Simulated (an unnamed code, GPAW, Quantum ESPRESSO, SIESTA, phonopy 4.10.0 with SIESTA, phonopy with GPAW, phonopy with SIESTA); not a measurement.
# Ti2NO2 (P-3m1): modes at Γ in several programs, part 2 of 2

Is this structure of Ti2NO2 (P-3m1) stable at the zone centre, and do the programs agree?

GPAW 26.7.0; DFT LDA, scalar-relativistic, plane waves, GPAW PAW setups (first level; the others are named where they enter).

So far. Step 6 (From forces to phonons, GPAW LDA (own cell)): The lowest optical mode at Γ lies at 49 cm⁻¹.

## Step 7: Atoms to rest in the given cell, SIESTA LDA DZP

The cell is kept, and the atoms are brought to rest at this level, so that the force constants belong to its own geometry. Strictly confined atomic orbitals (DZP) keep the basis small; forces then carry an error of the basis and a ripple from the real-space grid.

This step: DFT LDA, numerical atomic orbitals (DZP), PseudoDojo norm-conserving pseudopotentials converted to PSML (SIESTA 5.4.2).

Contents of relax.py:

```python
import os
import numpy as np
from ase.io import read, write
from ase.units import Rydberg
from ase.calculators.siesta import Siesta
from ase.calculators.siesta.parameters import Species
from ase.constraints import FixSymmetry
from ase.optimize import BFGS

def calculator(label):
    return Siesta(label='siesta', directory=label, command='mpirun -n 4 siesta < PREFIX.fdf > PREFIX.out', xc='PW92', basis_set='DZP',
                  energy_shift=0.005 * Rydberg, mesh_cutoff=800 * Rydberg, spin='non-polarized', pseudo_path=os.path.abspath('pseudo'), symlink_pseudos=True,
                  species=[Species(symbol=e, basis_set='DZP', pseudopotential=e + '.psml') for e in ['N', 'Ti', 'O']],
                  fdf_arguments={'kgrid.MonkhorstPack': ['15 0 0 0.0', '0 15 0 0.0', '0 0 1 0.0'], 'SCF.DM.Tolerance': 1e-6, 'MaxSCFIterations': 200, 'SCF.MustConverge': True,
                                 'ElectronicTemperature': '0.1 eV', 'SCF.Mixer.Weight': 0.2, 'SCF.Mixer.History': 8, 'Diag.ParallelOverK': True,
                                 'Grid.CellSampling': ['0.5 0.5 0.0', '0.5 0.0 0.5', '0.0 0.5 0.5']})

atoms = read('POSCAR')
atoms.set_constraint(FixSymmetry(atoms, symprec=1e-3))
atoms.calc = calculator('relax')
opt = BFGS(atoms, trajectory='relax.traj')
if not opt.run(fmax=0.002, steps=80):
    raise RuntimeError('relaxation not converged')
print('cell', atoms.cell.cellpar().round(4), 'volume per atom', round(atoms.get_volume() / len(atoms), 4))
```

Contents of POSCAR:

```
N  Ti O 
 1.0000000000000000
     2.9491915233104398    0.0000000000000000    0.0000000000000000
    -1.4745957866552200    2.5540747653788105    0.0000000000000000
     0.0000000000000000    0.0000000000000000   20.0000000000000000
 N   Ti  O  
   1   2   2
Direct
  0.0000000000000000  0.0000000000000000  0.5000000000000000
  0.3333333333333333  0.6666666666666666  0.5623366000000000
  0.6666666666666666  0.3333333333333333  0.4376634000000000
  0.6666666666666666  0.3333333333333333  0.6088286000000001
  0.3333333333333333  0.6666666666666666  0.3911714000000000
```

Started as:

```console
$ python relax.py
```

The log of the run:

```text
[clock times left out]
Step          Energy          fmax
BFGS:    0    -4416.934832        0.160488
BFGS:    1    -4416.935502        0.110969
BFGS:    2    -4416.936150        0.074746
BFGS:    3    -4416.936367        0.071389
BFGS:    4    -4416.936599        0.027080
BFGS:    5    -4416.936621        0.005604
BFGS:    6    -4416.936622        0.000251
cell [  2.9492   2.9492  20.      90.      90.     120.    ] volume per atom 30.1298
```

Relaxation path:

```csv
step,energy less that of the first step (eV),largest force (eV/Å)
1,0.0000,0.1605
2,-0.0007,0.1110
3,-0.0013,0.0747
4,-0.0015,0.0714
5,-0.0018,0.0271
6,-0.0018,0.0056
7,-0.0018,0.0003
```

The atoms that moved most (Å):

```csv
atom,dx,dy,dz,length
O5,0.000,0.000,-0.012,0.012
O4,0.000,0.000,0.012,0.012
```

Final coordinates:

```xyz
5
Lattice="2.9492 0.0000 0.0000 -1.4746 2.5541 0.0000 0.0000 0.0000 20.0000" Properties=species:S:1:pos:R:3
N     0.0000    0.0000   10.0000
Ti    0.0000    1.7027   11.2501
Ti    1.4746    0.8514    8.7499
O     1.4746    0.8514   12.1889
O     0.0000    1.7027    7.8111
```

The free energy falls by 0.4 meV an atom, and the optimiser's largest gradient ends at 2.5e-4 eV/Å.

## Step 8: Displaced cells, SIESTA LDA DZP

In this tall cell the chosen directions point almost along c, so the in-plane shifts are only some thousandths of an Å and the in-plane and shear modes carry more noise.

Contents of forces.py:

```python
import os
import numpy as np
from ase.io import read, write
from ase.units import Rydberg
from ase.calculators.siesta import Siesta
from ase.calculators.siesta.parameters import Species
from glob import glob

def calculator(label):
    return Siesta(label='siesta', directory=label, command='mpirun -n 4 siesta < PREFIX.fdf > PREFIX.out', xc='PW92', basis_set='DZP',
                  energy_shift=0.005 * Rydberg, mesh_cutoff=800 * Rydberg, spin='non-polarized', pseudo_path=os.path.abspath('pseudo'), symlink_pseudos=True,
                  species=[Species(symbol=e, basis_set='DZP', pseudopotential=e + '.psml') for e in ['N', 'Ti', 'O']],
                  fdf_arguments={'kgrid.MonkhorstPack': ['15 0 0 0.0', '0 15 0 0.0', '0 0 1 0.0'], 'SCF.DM.Tolerance': 1e-6, 'MaxSCFIterations': 200, 'SCF.MustConverge': True,
                                 'ElectronicTemperature': '0.1 eV', 'SCF.Mixer.Weight': 0.2, 'SCF.Mixer.History': 8, 'Diag.ParallelOverK': True,
                                 'Grid.CellSampling': ['0.5 0.5 0.0', '0.5 0.0 0.5', '0.0 0.5 0.5']})

forces = []
for name in sorted(glob('POSCAR-*')):
    atoms = read(name, format='vasp')
    atoms.calc = calculator(name.replace('POSCAR', 'disp'))
    forces.append(atoms.get_forces())
    print(name, 'energy', round(atoms.get_potential_energy(), 6), 'eV  largest force', round(float(abs(forces[-1]).max()), 5), 'eV/A', flush=True)
np.save('forces.npy', np.array(forces))
```

Contents of POSCAR:

```
N  Ti O 
 1.0000000000000000
     2.9491915233104398    0.0000000000000000    0.0000000000000000
    -1.4745957866552200    2.5540747653788105    0.0000000000000000
     0.0000000000000000    0.0000000000000000   20.0000000000000000
 N   Ti  O  
   1   2   2
Direct
  0.0000000000000000  0.0000000000000000  0.5000000000000000
  0.3333333333333333  0.6666666666666666  0.5625036000000000
  0.6666666666666666  0.3333333333333333  0.4374964000000001
  0.6666666666666666  0.3333333333333333  0.6094468000000000
  0.3333333333333333  0.6666666666666666  0.3905532000000000
```

Contents of displace.py:

```python
import phonopy
from phonopy.interface.calculator import read_crystal_structure, write_supercells_with_displacements

cell, info = read_crystal_structure('POSCAR', interface_mode='vasp')
ph = phonopy.Phonopy(cell, supercell_matrix=[1, 1, 1], primitive_matrix='P')
ph.generate_displacements(distance=0.02)
write_supercells_with_displacements('vasp', ph.supercell, ph.supercells_with_displacements)
ph.save('phonopy_disp.yaml')
print(len(ph.supercells_with_displacements), 'displaced supercells of', len(ph.supercell), 'atoms')
```

Started as:

```console
$ python displace.py
$ python forces.py
```

The log of the run:

```text
POSCAR-001 energy -4416.84073 eV  largest force 0.41444 eV/A
POSCAR-002 energy -4416.836716 eV  largest force 0.55218 eV/A
POSCAR-003 energy -4416.841794 eV  largest force 0.56771 eV/A
POSCAR-004 energy -4416.843767 eV  largest force 0.33031 eV/A
POSCAR-005 energy -4416.8395 eV  largest force 0.33266 eV/A
```

Worked out from the results:

```yaml
net_force_left_over_by_displaced_cell: 5.00e-5, 9.10e-4, 6.90e-4, 1.90e-4, 2.10e-4 eV/Å
```

The largest force components lie between 0.33 and 0.57 eV/Å.

## Step 9: From forces to phonons, SIESTA LDA DZP

Contents of phonons.py:

```python
import numpy as np
import phonopy

ph = phonopy.load('phonopy_disp.yaml', produce_fc=False, is_nac=False)
f = np.load('forces.npy')
ph.forces = f - f.mean(axis=1, keepdims=True)
ph.produce_force_constants()
ph.symmetrize_force_constants()
ph.run_qpoints([[0, 0, 0]])
print('THz', np.round(ph.qpoints.frequencies[0], 3))
ph.set_irreps([0, 0, 0], degeneracy_tolerance=0.05)
ph.show_irreps()
```

Started as:

```console
$ python phonons.py
```

The log of the run:

```text
THz [-0.87  -0.87  -0.     0.     0.     8.05   8.05   9.077 10.737 10.737
 15.61  15.61  18.179 18.402 20.365]

-------------------------------
  Irreducible representations
-------------------------------
q-point: [0. 0. 0.]
Point group: -3m
Point group at q-point: -3m

Original rotation matrices:

     1         2         3         4         5         6
 --------  --------  --------  --------  --------  --------
  1  0  0  -1  0  0   0 -1  0   0  1  0  -1  1  0   1 -1  0
  0  1  0   0 -1  0   1 -1  0  -1  1  0  -1  0  0   1  0  0
  0  0  1   0  0 -1   0  0  1   0  0 -1   0  0  1   0  0 -1

     7         8         9        10        11        12
 --------  --------  --------  --------  --------  --------
  0  1  0   0 -1  0   1 -1  0  -1  1  0  -1  0  0   1  0  0
  1  0  0  -1  0  0   0 -1  0   0  1  0  -1  1  0   1 -1  0
  0  0 -1   0  0  1   0  0 -1   0  0  1   0  0 -1   0  0  1

Transformation matrix:

 1.000  0.000  0.000
 0.000  1.000  0.000
 0.000  0.000  1.000

Rotation matrices after transformation matrix:

     E         i        C3        S6        C3        S6
 --------  --------  --------  --------  --------  --------
  1  0  0  -1  0  0   0 -1  0   0  1  0  -1  1  0   1 -1  0
  0  1  0   0 -1  0   1 -1  0  -1  1  0  -1  0  0   1  0  0
  0  0  1   0  0 -1   0  0  1   0  0 -1   0  0  1   0  0 -1

    C2'       sgd       C2'       sgd       C2'       sgd
 --------  --------  --------  --------  --------  --------
  0  1  0   0 -1  0   1 -1  0  -1  1  0  -1  0  0   1  0  0
  1  0  0  -1  0  0   0 -1  0   0  1  0  -1  1  0   1 -1  0
  0  0 -1   0  0  1   0  0 -1   0  0  1   0  0 -1   0  0  1

Character table:

  1 (  -0.870): Eg
    ( 2,   0.0) ( 2,   0.0) ( 1, 180.0) ( 1, 180.0) ( 1, 180.0) ( 1, 180.0)
    ( 0,   0.0) ( 0,   0.0) ( 0,   0.0) ( 0,   0.0) ( 0,   0.0) ( 0,   0.0)

  3 (  -0.000): Not found. Try adjusting tolerance value in IRREPS.
    ( 3,   0.0) ( 3, 180.0) ( 0,   0.0) ( 0,   0.0) ( 0,   0.0) ( 0,   0.0)
    ( 1, 180.0) ( 1,   0.0) ( 1, 180.0) ( 1,   0.0) ( 1, 180.0) ( 1,   0.0)

  6 (   8.050): Eg
    ( 2,   0.0) ( 2,   0.0) ( 1, 180.0) ( 1, 180.0) ( 1, 180.0) ( 1, 180.0)
    ( 0,   0.0) ( 0,   0.0) ( 0,   0.0) ( 0,   0.0) ( 0,   0.0) ( 0,   0.0)

  8 (   9.077): A1g
    ( 1,   0.0) ( 1,   0.0) ( 1,   0.0) ( 1,   0.0) ( 1,   0.0) ( 1,   0.0)
    ( 1,   0.0) ( 1,   0.0) ( 1,   0.0) ( 1,   0.0) ( 1,   0.0) ( 1,   0.0)

  9 (  10.737): Eu
    ( 2,   0.0) ( 2, 180.0) ( 1, 180.0) ( 1,   0.0) ( 1, 180.0) ( 1,   0.0)
    ( 0,   0.0) ( 0,   0.0) ( 0,   0.0) ( 0,   0.0) ( 0,   0.0) ( 0,   0.0)

 11 (  15.610): Eu
    ( 2,   0.0) ( 2, 180.0) ( 1, 180.0) ( 1,   0.0) ( 1, 180.0) ( 1,   0.0)
    ( 0,   0.0) ( 0,   0.0) ( 0,   0.0) ( 0,   0.0) ( 0,   0.0) ( 0,   0.0)

 13 (  18.179): A2u
    ( 1,   0.0) ( 1, 180.0) ( 1,   0.0) ( 1, 180.0) ( 1,   0.0) ( 1, 180.0)
    ( 1, 180.0) ( 1,   0.0) ( 1, 180.0) ( 1,   0.0) ( 1, 180.0) ( 1,   0.0)

 14 (  18.402): A1g
    ( 1,   0.0) ( 1,   0.0) ( 1,   0.0) ( 1,   0.0) ( 1,   0.0) ( 1,   0.0)
    ( 1,   0.0) ( 1,   0.0) ( 1,   0.0) ( 1,   0.0) ( 1,   0.0) ( 1,   0.0)

 15 (  20.365): A2u
    ( 1,   0.0) ( 1, 180.0) ( 1,   0.0) ( 1, 180.0) ( 1,   0.0) ( 1, 180.0)
    ( 1, 180.0) ( 1,   0.0) ( 1, 180.0) ( 1,   0.0) ( 1, 180.0) ( 1,   0.0)
```

Worked out from the results:

```yaml
highest_optical_zone_centre_mode_no_lo_to_term: 679.3 cm⁻¹
lowest_optical_zone_centre_mode: -29.01 cm⁻¹
```

No LO-TO term; unit eigenvectors of the mass-weighted matrix. The modes at Γ (shares of kinetic energy by element, %) (negative means imaginary):

```csv
mode,frequency (cm⁻¹),N %,Ti %,O %
1,-29.0,0,98,2
2,-29.0,0,98,2
3,0.0,10,68,23
4,0.0,10,68,23
5,0.0,10,68,23
6,268.5,0,2,98
7,268.5,0,2,98
8,302.8,0,67,33
9,358.1,9,31,60
10,358.1,9,31,60
11,520.7,81,1,17
12,520.7,81,1,17
13,606.4,10,15,76
14,613.8,0,33,67
15,679.3,80,18,2
```

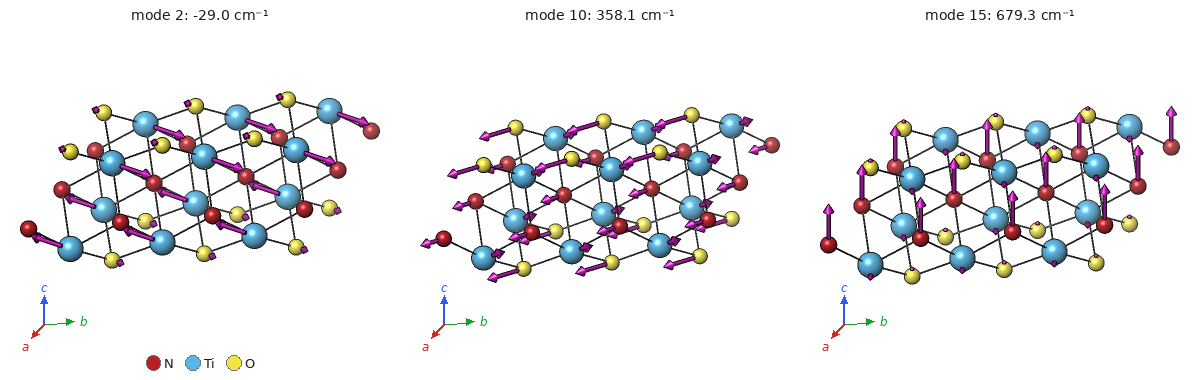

Displacement patterns of modes 2, 10 and 15 at Γ; arrows are exaggerated. 2×3×1 cells are drawn. Some periodic images of atoms are drawn too.

The highest optical mode goes from 671 cm⁻¹ in the first level to 679 cm⁻¹ in the same cell. An imaginary mode of 29i cm⁻¹ appears.

## Step 10: The two compared: GPAW LDA 650 (own cell) and SIESTA LDA DZP

Modes are matched by rank at each shared wavevector, so modes of unlike symmetry can be paired where their order differs.

Numbers from this step:

```yaml
root_mean_square_difference: 32.25 cm⁻¹
largest_difference: 77.74 cm⁻¹
```

Mode numbers are those of the first run; the acoustic modes at Γ are left out. Frequencies side by side, by row:

| q (reciprocal lattice) | mode | GPAW LDA 650 (own cell) (cm⁻¹) | SIESTA LDA DZP (cm⁻¹) |
| --- | --- | --- | --- |
| 0 0 0 | 4 | 48.73 | -29.01 |
| 0 0 0 | 5 | 48.73 | -29.01 |
| 0 0 0 | 6 | 277.2 | 268.5 |
| 0 0 0 | 7 | 277.2 | 268.5 |
| 0 0 0 | 8 | 301.2 | 302.8 |
| 0 0 0 | 9 | 365.8 | 358.1 |
| 0 0 0 | 10 | 365.8 | 358.1 |
| 0 0 0 | 11 | 516.4 | 520.7 |
| 0 0 0 | 12 | 516.4 | 520.7 |
| 0 0 0 | 13 | 603.2 | 606.4 |
| 0 0 0 | 14 | 611.2 | 613.8 |
| 0 0 0 | 15 | 671 | 679.3 |

The largest difference on the solved modes is 77.7 cm⁻¹, 12 % of the first level's highest frequency, between 49 and 29i cm⁻¹ as paired by rank.

## Step 11: Relaxing the atoms, GPAW LDA dzp

The cell is kept, and the atoms are brought to rest at this level, so that the force constants belong to its own geometry. Atomic orbitals (dzp) on a grid make a smaller and less complete basis than plane waves.

This step: DFT LDA, scalar-relativistic, numerical atomic orbitals (dzp), GPAW PAW setups (GPAW 26.7.0).

Contents of relax.py:

```python
import os
import numpy as np
from ase.io import read, write
from gpaw import GPAW, FermiDirac
from ase.constraints import FixSymmetry
from ase.optimize import BFGS

def calculator(label):
    return GPAW(mode='lcao', basis='dzp', h=0.14, xc='LDA', kpts={'size': (15, 15, 1), 'gamma': True},
                occupations=FermiDirac(0.1), convergence={'density': 1e-7}, maxiter=200, txt=label + '.txt')

atoms = read('POSCAR')
atoms.set_constraint(FixSymmetry(atoms, symprec=1e-3))
atoms.calc = calculator('relax')
opt = BFGS(atoms, trajectory='relax.traj')
if not opt.run(fmax=0.002, steps=80):
    raise RuntimeError('relaxation not converged')
print('cell', atoms.cell.cellpar().round(4), 'volume per atom', round(atoms.get_volume() / len(atoms), 4))
```

Contents of POSCAR:

```
N  Ti O 
 1.0000000000000000
     2.9491915233104398    0.0000000000000000    0.0000000000000000
    -1.4745957866552200    2.5540747653788105    0.0000000000000000
     0.0000000000000000    0.0000000000000000   20.0000000000000000
 N   Ti  O  
   1   2   2
Direct
  0.0000000000000000  0.0000000000000000  0.5000000000000000
  0.3333333333333333  0.6666666666666666  0.5623366000000000
  0.6666666666666666  0.3333333333333333  0.4376634000000000
  0.6666666666666666  0.3333333333333333  0.6088286000000001
  0.3333333333333333  0.6666666666666666  0.3911714000000000
```

Started as:

```console
$ mpirun -n 4 gpaw python relax.py
```

The log of the run:

```text
[clock times left out]
Step          Energy          fmax
BFGS:    0      -47.189438        0.298066
BFGS:    1      -47.191666        0.205648
BFGS:    2      -47.194242        0.140965
BFGS:    3      -47.195509        0.161781
```

The run was cut off at its time limit.

The time allotted to this level ran out, so this level gives no phonons.

## Step 12: The ladder

Results are set side by side.

Optical modes at the zone centre, no LO-TO term. Levels:

| level | volume (Å³/atom) | highest (cm⁻¹) | median (cm⁻¹) | lowest optical (cm⁻¹) | imaginary modes |
| --- | --- | --- | --- | --- | --- |
| GPAW LDA 650 (own cell) | 30.13 | 671 | 365.8 | 48.7 | 0 |
| SIESTA LDA DZP | 30.13 | 679.3 | 358.1 | -29 | 2 |

The highest mode spans 671.0 to 679.3 cm⁻¹ over the rows.

## Step 13: Results

```yaml
space_group_after_relaxation: P-3m1
highest_and_lowest_optical_mode_gpaw_lda_650_own_cell: 671 and 49 cm⁻¹
highest_and_lowest_optical_mode_siesta_lda_dzp: 679 and -29 cm⁻¹
highest_optical_zone_centre_mode_no_lo_to_term_first_level: 671.0 cm⁻¹
```

In words: With GPAW LDA the optical modes of Ti2NO2 at the zone centre run from 49 to 671 cm⁻¹, so it is stable at Γ. In the first level's cell, SIESTA LDA DZP misses GPAW LDA 650 by 4.8 % of its highest frequency (root mean square). Imaginary modes count as negative numbers here; near zero a small change of the force constants moves a frequency far, so these shares overstate differences in soft modes and another measure could rank the levels otherwise. Where modes are paired by rank, a crossing of modes can hide larger changes than these shares show. No phonons were obtained from Quantum ESPRESSO LDA and GPAW LDA dzp. Only SIESTA LDA DZP has imaginary modes at the zone centre. These are harmonic frequencies at zero temperature: anharmonic shifts and linewidths and thermal expansion are left out. The sheet is repeated along c with vacuum between and no cut of the Coulomb interaction. In a metal the frequencies hang on the k mesh and the smearing, most of all near Kohn anomalies. The runs are without spin polarisation, although the cell has an odd electron count or an open d or f shell, so a magnetic state was not tested. The unnamed code's run uses PAW files made for PBE under another functional. The sheet was typed on a prototype. The electrons are smeared by 0.1 eV in the forces, which acts like an electron temperature; in a metal or semimetal, modes can move by several per cent with it and with the k mesh.

[Host names and launcher messages were left out of these logs when they were recorded.]

[Logs are printed without paths, hosts, clocks, repeated set-up lines and the standing remarks that a program may print on its own settings, such as how far it seeks lower states.]

[Hosts, paths, dates, database ids (printed as entryN), source tags and the programs' standing remarks are cut or masked in the printed files.]

[This study's Quantum ESPRESSO runs used version 7.5.]
